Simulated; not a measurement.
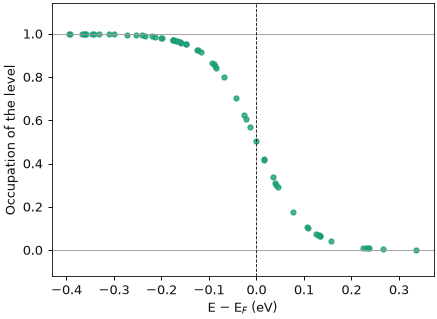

Occupations of the one-electron levels of the k mesh against their energy, from a run on Zn₃Rh₅, space group I4/mmm (No. 139), 8 atoms in the cell, with the program.

### Which smearing scheme was used (Fermi-Dirac, Gaussian, Methfessel-Paxton or cold), and about what width?

Fermi-Dirac smearing with a width of 0.05 eV. The occupations stay between 0 and 1 and have long exponential tails; the slope at the Fermi level is 1/(4 × width).

The run behind this (8 atoms in its input) took 2.9 min of wall time on one thread of Arm Neoverse V1. The host was shared with other jobs. The program was a development build.
